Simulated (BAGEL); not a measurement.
# A workflow on C3H10OSi (trimethylsilanol)

We compute a series of 15 runs (B3LYP/def2-SV(P), RI-MP2/def2-SV(P)) of C3H10OSi. 

The calculation is run with BAGEL 1.2.2.

1 further run of the same task is left out (set aside as unsound or not needed).

### Step 1. The system as given

C3H10OSi has 15 atoms, charge 0, and is taken as a singlet. As SMILES, `C[Si](C)(C)O`. One bond was lengthened or shortened from a relaxed shape.

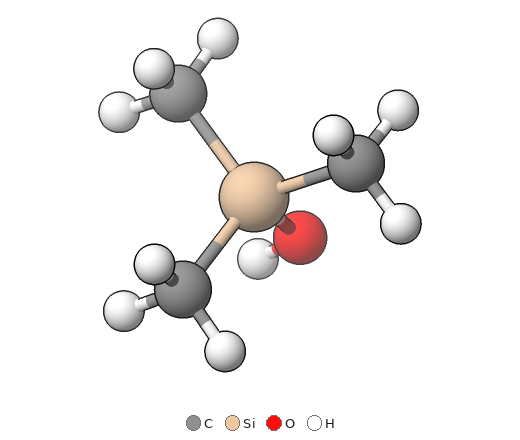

Viewed from a chosen angle; carbon grey, silicon light orange, oxygen red, hydrogen white.

### Step 2. A single-point energy at B3LYP/def2-SV(P) (density fitting with svp-jkfit) (run 1)

File job.json:

```json
{ "bagel" : [

{
  "title" : "molecule",
  "basis" : "def2-sv_p_.json",
  "df_basis" : "svp-jkfit",
  "geometry" : [
    { "atom" : "C", "xyz" : [ -3.39419189,  0.12346337,  0.32193941 ] },
    { "atom" : "Si", "xyz" : [  0.10144239,  0.14203937, -0.20007853 ] },
    { "atom" : "C", "xyz" : [  1.74546632,  0.46200780,  2.91233819 ] },
    { "atom" : "C", "xyz" : [  1.13960123, -2.76902703, -1.87913799 ] },
    { "atom" : "O", "xyz" : [  0.90697594,  2.49873572, -2.10632086 ] },
    { "atom" : "H", "xyz" : [ -4.02930995,  1.85237380,  1.26062307 ] },
    { "atom" : "H", "xyz" : [ -3.95655549, -1.46933009,  1.51337394 ] },
    { "atom" : "H", "xyz" : [ -4.40869136, -0.03406420, -1.47031464 ] },
    { "atom" : "H", "xyz" : [  1.18741130,  2.19634175,  3.88921321 ] },
    { "atom" : "H", "xyz" : [  3.79557350,  0.50562268,  2.66472737 ] },
    { "atom" : "H", "xyz" : [  1.35720130, -0.88562015,  3.97084371 ] },
    { "atom" : "H", "xyz" : [  0.69704627, -4.46016183, -0.77812686 ] },
    { "atom" : "H", "xyz" : [  3.17746298, -2.73727963, -2.21106838 ] },
    { "atom" : "H", "xyz" : [  0.20018058, -2.93437806, -3.71058496 ] },
    { "atom" : "H", "xyz" : [  0.52135843,  4.18066756, -1.56296791 ] }
  ]
},
{ "title" : "ks", "xc_func" : "b3lyp" },
{ "title" : "print", "file" : "orbitals.molden", "orbitals" : true }

]}
```

The basis set def2-SV(P) is read from a file made from the Basis Set Exchange's data (not shown).

Launch:

```sh
$ BAGEL_NUM_THREADS=1 BAGEL job.json > job.out
```

Standard output:

```text
* using 1 threads per process

  ===============================================================
  ===============================================================

  *** Geometry ***

  { "atom" : "C", "xyz" : [     -3.394192,      0.123463,      0.321939 ] },
  { "atom" : "Si", "xyz" : [      0.101442,      0.142039,     -0.200079 ] },
  { "atom" : "C", "xyz" : [      1.745466,      0.462008,      2.912338 ] },
  { "atom" : "C", "xyz" : [      1.139601,     -2.769027,     -1.879138 ] },
  { "atom" : "O", "xyz" : [      0.906976,      2.498736,     -2.106321 ] },
  { "atom" : "H", "xyz" : [     -4.029310,      1.852374,      1.260623 ] },
  { "atom" : "H", "xyz" : [     -3.956555,     -1.469330,      1.513374 ] },
  { "atom" : "H", "xyz" : [     -4.408691,     -0.034064,     -1.470315 ] },
  { "atom" : "H", "xyz" : [      1.187411,      2.196342,      3.889213 ] },
  { "atom" : "H", "xyz" : [      3.795574,      0.505623,      2.664727 ] },
  { "atom" : "H", "xyz" : [      1.357201,     -0.885620,      3.970844 ] },
  { "atom" : "H", "xyz" : [      0.697046,     -4.460162,     -0.778127 ] },
  { "atom" : "H", "xyz" : [      3.177463,     -2.737280,     -2.211068 ] },
  { "atom" : "H", "xyz" : [      0.200181,     -2.934378,     -3.710585 ] },
  { "atom" : "H", "xyz" : [      0.521358,      4.180668,     -1.562968 ] },

  Number of auxiliary basis functions:      610

  Since a DF basis is specified, we compute 2- and 3-index integrals:
    o Being stored without compression. Storage requirement is 0.043 GB

  Number of basis functions:       94
  Number of electrons      :       50

    * METHOD: MOLECULE                             0.39

  *** Kohn-Sham DFT ***

    * Removing 31219 points whose weight is below 1.00e-10
    * Grid points: 192371

  === Nuclear Repulsion ===
   252.2836111860

       - DIIS with orbital gradients will be used.

  === KS iteration (b3lyp / def2-sv_p_.json) ===
      0       -424.52120129          0.11224919           0.74
      1       -344.95517265          0.12485313           0.73
      2       -393.27968527          0.18047016           0.77
      3       -441.49377485          0.15106785           0.73
      4       -464.81087176          0.14988241           0.74
      5       -459.27508182          0.16978536           0.80
      6       -461.69338108          0.16877805           0.72
      7       -382.71473826          0.15685717           0.76
      8       -474.34845814          0.08814202           0.73
      9       -481.75691805          0.06546549           0.73
     10       -483.91693487          0.03449560           0.73
     11       -484.63363521          0.01592456           0.71
     12       -484.69143751          0.01499999           0.73
     13       -484.84160134          0.00484223           0.72
     14       -484.85640373          0.00141474           0.73
     15       -484.85776343          0.00033502           0.73
     16       -484.85784160          0.00004991           0.71
     17       -484.85784326          0.00001142           0.71
     18       -484.85784334          0.00000593           0.71
     19       -484.85784336          0.00000089           0.71
     20       -484.85784336          0.00000037           0.71
     21       -484.85784336          0.00000015           0.71
     22       -484.85784336          0.00000002           0.73
     23       -484.85784336          0.00000001           0.74
    * SCF iteration converged.

    * Permanent dipole moment:
           (    0.238725,    -0.199750,    -0.451165) a.u.

    * METHOD: KS                                  18.99

    * METHOD: PRINT                                0.01

  ===============================================================
```

It took 20 s on 1 thread of Arm Neoverse V2, shared host; peak memory 0.83 GiB.

### Step 3. Bond 11-3 at 1.094 A: the energy at RI-MP2/def2-SV(P) (density fitting with svp-jkfit) (run 2)

File calc.json:

```json
{ "bagel": [

{
  "title": "molecule",
  "basis": "def2-sv_p_.json",
  "df_basis": "svp-jkfit",
  "geometry": [
    { "atom": "C", "xyz": [ -3.32570822,  0.36116068,  0.13523825 ] },
    { "atom": "Si", "xyz": [  0.16992606,  0.37973669, -0.38677969 ] },
    { "atom": "C", "xyz": [  1.81395000,  0.69970511,  2.72563703 ] },
    { "atom": "C", "xyz": [  1.20808490, -2.53132972, -2.06583915 ] },
    { "atom": "O", "xyz": [  0.97545962,  2.73643303, -2.29302203 ] },
    { "atom": "H", "xyz": [ -3.96082627,  2.09007111,  1.07392191 ] },
    { "atom": "H", "xyz": [ -3.88807182, -1.23163278,  1.32667278 ] },
    { "atom": "H", "xyz": [ -4.34020769,  0.20363311, -1.65701580 ] },
    { "atom": "H", "xyz": [  1.25589497,  2.43403906,  3.70251205 ] },
    { "atom": "H", "xyz": [  3.86405718,  0.74331999,  2.47802621 ] },
    { "atom": "H", "xyz": [  1.35720130, -0.88562015,  3.97084371 ] },
    { "atom": "H", "xyz": [  0.76552994, -4.22246452, -0.96482802 ] },
    { "atom": "H", "xyz": [  3.24594666, -2.49958232, -2.39776954 ] },
    { "atom": "H", "xyz": [  0.26866425, -2.69668075, -3.89728612 ] },
    { "atom": "H", "xyz": [  0.58984211,  4.41836487, -1.74966907 ] }
  ]
},
{ "title": "hf" },
{ "title": "mp2", "ncore": 9 }

]}
```

The basis set def2-SV(P) is read from a file made from the Basis Set Exchange's data (not shown).

Launch:

```sh
$ BAGEL_NUM_THREADS=1 BAGEL calc.json > calc.out
```

Standard output:

```text
* using 1 threads per process

  ===============================================================
  ===============================================================

  *** Geometry ***

  { "atom" : "C", "xyz" : [     -3.325708,      0.361161,      0.135238 ] },
  { "atom" : "Si", "xyz" : [      0.169926,      0.379737,     -0.386780 ] },
  { "atom" : "C", "xyz" : [      1.813950,      0.699705,      2.725637 ] },
  { "atom" : "C", "xyz" : [      1.208085,     -2.531330,     -2.065839 ] },
  { "atom" : "O", "xyz" : [      0.975460,      2.736433,     -2.293022 ] },
  { "atom" : "H", "xyz" : [     -3.960826,      2.090071,      1.073922 ] },
  { "atom" : "H", "xyz" : [     -3.888072,     -1.231633,      1.326673 ] },
  { "atom" : "H", "xyz" : [     -4.340208,      0.203633,     -1.657016 ] },
  { "atom" : "H", "xyz" : [      1.255895,      2.434039,      3.702512 ] },
  { "atom" : "H", "xyz" : [      3.864057,      0.743320,      2.478026 ] },
  { "atom" : "H", "xyz" : [      1.357201,     -0.885620,      3.970844 ] },
  { "atom" : "H", "xyz" : [      0.765530,     -4.222465,     -0.964828 ] },
  { "atom" : "H", "xyz" : [      3.245947,     -2.499582,     -2.397770 ] },
  { "atom" : "H", "xyz" : [      0.268664,     -2.696681,     -3.897286 ] },
  { "atom" : "H", "xyz" : [      0.589842,      4.418365,     -1.749669 ] },

  Number of auxiliary basis functions:      610

  Since a DF basis is specified, we compute 2- and 3-index integrals:
    o Being stored without compression. Storage requirement is 0.043 GB

  Number of basis functions:       94
  Number of electrons      :       50

    * METHOD: MOLECULE                             0.39

  *** RHF ***

  === Nuclear Repulsion ===
   251.4892363761

      * DIIS with orbital gradients will be used.

  === RHF iteration (def2-sv_p_.json) ===
      0       -482.73459785          0.01824823           0.13
      1       -482.96194664          0.00956068           0.14
      2       -483.02464571          0.00170596           0.13
      3       -483.02694287          0.00060088           0.13
      4       -483.02724933          0.00005832           0.13
      5       -483.02725387          0.00001411           0.13
      6       -483.02725409          0.00000375           0.13
      7       -483.02725411          0.00000088           0.13
      8       -483.02725411          0.00000030           0.13
      9       -483.02725411          0.00000013           0.13
     10       -483.02725411          0.00000004           0.13
     11       -483.02725411          0.00000001           0.12
     12       -483.02725411          0.00000000           0.13
    * SCF iteration converged.

    * Permanent dipole moment:
           (    0.268835,    -0.214617,    -0.504564) a.u.

    * METHOD: HF                                   1.96

  *** RHF ***

  === Nuclear Repulsion ===
   251.4892363761

      * DIIS with orbital gradients will be used.

  === RHF iteration (def2-sv_p_.json) ===
      0       -483.02725411          0.00000000           0.12
    * SCF iteration converged.

    * Permanent dipole moment:
           (    0.268835,    -0.214617,    -0.504564) a.u.

  === DF-MP2 calculation ===

    * freezing 9 orbitals
    * 3-index integral transformation done
    * assembly done

      MP2 correlation energy:   -0.6525031967      0.09

      MP2 total energy:       -483.6797573045

    * METHOD: MP2                                  0.37

  ===============================================================
```

It took 3.3 s on 1 thread of Arm Neoverse V2, shared host; peak memory 0.17 GiB.

Runs 3 to 4 aren't shown in full; the table further down has their settings and results.

### Step 4. Bond 11-3 at 1.258 A: the energy at B3LYP/def2-SV(P) (density fitting with svp-jkfit) (run 5)

File dft.json:

```json
{ "bagel": [

{
  "title": "molecule",
  "basis": "def2-sv_p_.json",
  "df_basis": "svp-jkfit",
  "geometry": [
    { "atom": "C", "xyz": [    -3.25718297,     0.59900350,    -0.05157630 ] },
    { "atom": "Si", "xyz": [     0.23845131,     0.61757951,    -0.57359424 ] },
    { "atom": "C", "xyz": [     1.88247525,     0.93754793,     2.53882248 ] },
    { "atom": "C", "xyz": [     1.27661015,    -2.29348690,    -2.25265370 ] },
    { "atom": "O", "xyz": [     1.04398487,     2.97427585,    -2.47983657 ] },
    { "atom": "H", "xyz": [    -3.89230102,     2.32791393,     0.88710736 ] },
    { "atom": "H", "xyz": [    -3.81954657,    -0.99378996,     1.13985823 ] },
    { "atom": "H", "xyz": [    -4.27168244,     0.44147593,    -1.84383035 ] },
    { "atom": "H", "xyz": [     1.32442022,     2.67188188,     3.51569750 ] },
    { "atom": "H", "xyz": [     3.93258243,     0.98116281,     2.29121167 ] },
    { "atom": "H", "xyz": [     1.35720130,    -0.88562015,     3.97084371 ] },
    { "atom": "H", "xyz": [     0.83405519,    -3.98462170,    -1.15164256 ] },
    { "atom": "H", "xyz": [     3.31447191,    -2.26173950,    -2.58458409 ] },
    { "atom": "H", "xyz": [     0.33718950,    -2.45883793,    -4.08410067 ] },
    { "atom": "H", "xyz": [     0.65836735,     4.65620769,    -1.93648362 ] }
  ]
},

{
  "title": "ks",
  "xc_func": "b3lyp"
},

{
  "title": "print",
  "file": "orbitals.molden",
  "orbitals": "true"
}

]}
```

The basis set def2-SV(P) is read from a file made from the Basis Set Exchange's data (not shown).

Launch:

```sh
$ BAGEL_NUM_THREADS=1 BAGEL dft.json > dft.out
```

Standard output:

```text
* using 1 threads per process

  ===============================================================
  ===============================================================

  *** Geometry ***

  { "atom" : "C", "xyz" : [     -3.257183,      0.599004,     -0.051576 ] },
  { "atom" : "Si", "xyz" : [      0.238451,      0.617580,     -0.573594 ] },
  { "atom" : "C", "xyz" : [      1.882475,      0.937548,      2.538822 ] },
  { "atom" : "C", "xyz" : [      1.276610,     -2.293487,     -2.252654 ] },
  { "atom" : "O", "xyz" : [      1.043985,      2.974276,     -2.479837 ] },
  { "atom" : "H", "xyz" : [     -3.892301,      2.327914,      0.887107 ] },
  { "atom" : "H", "xyz" : [     -3.819547,     -0.993790,      1.139858 ] },
  { "atom" : "H", "xyz" : [     -4.271682,      0.441476,     -1.843830 ] },
  { "atom" : "H", "xyz" : [      1.324420,      2.671882,      3.515697 ] },
  { "atom" : "H", "xyz" : [      3.932582,      0.981163,      2.291212 ] },
  { "atom" : "H", "xyz" : [      1.357201,     -0.885620,      3.970844 ] },
  { "atom" : "H", "xyz" : [      0.834055,     -3.984622,     -1.151643 ] },
  { "atom" : "H", "xyz" : [      3.314472,     -2.261740,     -2.584584 ] },
  { "atom" : "H", "xyz" : [      0.337189,     -2.458838,     -4.084101 ] },
  { "atom" : "H", "xyz" : [      0.658367,      4.656208,     -1.936484 ] },

  Number of auxiliary basis functions:      610

  Since a DF basis is specified, we compute 2- and 3-index integrals:
    o Being stored without compression. Storage requirement is 0.043 GB

  Number of basis functions:       94
  Number of electrons      :       50

    * METHOD: MOLECULE                             0.40

  *** Kohn-Sham DFT ***

    * Removing 30735 points whose weight is below 1.00e-10
    * Grid points: 192855

  === Nuclear Repulsion ===
   250.8384941907

       - DIIS with orbital gradients will be used.

  === KS iteration (b3lyp / def2-sv_p_.json) ===
      0       -424.73969779          0.11137146           0.80
      1       -344.93491616          0.12353472           0.84
      2       -393.82618627          0.17939117           0.83
      3       -441.33744263          0.14806709           0.82
      4       -464.96802450          0.14685986           0.84
      5       -459.06137364          0.16520450           0.83
      6       -464.43479079          0.15621900           0.77
      7       -384.53201818          0.15108643           0.79
      8       -474.28060040          0.08668503           0.78
      9       -481.81340718          0.06557104           0.80
     10       -483.85231098          0.03533928           0.76
     11       -484.51347904          0.02035432           0.78
     12       -484.68338685          0.01545775           0.74
     13       -484.85598813          0.00506747           0.73
     14       -484.87175257          0.00188791           0.76
     15       -484.87404521          0.00040926           0.73
     16       -484.87414975          0.00008110           0.73
     17       -484.87415438          0.00001652           0.74
     18       -484.87415457          0.00000599           0.74
     19       -484.87415460          0.00000134           0.73
     20       -484.87415460          0.00000063           0.72
     21       -484.87415460          0.00000015           0.71
     22       -484.87415460          0.00000005           0.73
     23       -484.87415460          0.00000001           0.77
     24       -484.87415460          0.00000001           0.72
    * SCF iteration converged.

    * Permanent dipole moment:
           (    0.227525,    -0.250564,    -0.405501) a.u.

    * METHOD: KS                                  20.67

    * METHOD: PRINT                                0.01

  ===============================================================
```

Wall time 22 s (1 thread of Arm Neoverse V2, shared host); peak memory 0.83 GiB.

Runs 6 to 14 aren't shown in full; the table further down has their settings and results.

[end of part 1 of 2]
